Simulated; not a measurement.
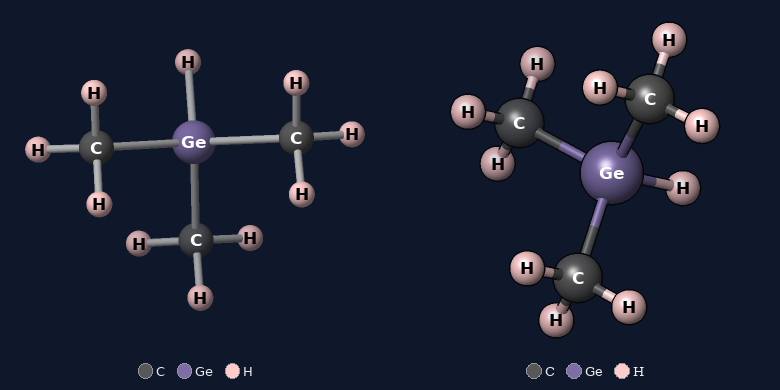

Figure made from data computed with an electronic-structure code.

Two views of one molecule.

What is the molecular formula?

Answer. C3H10Ge, 14 atoms: 3 carbon, 10 hydrogen and 1 germanium.

Give a SMILES string for it.

Answer. [CH3][GeH]([CH3])[CH3]

A run of the calculation behind this (14 atoms in its input) needed 4.5 s on 4 threads of Intel Xeon Platinum 8488C. The host was shared with other jobs. The program was a development build.
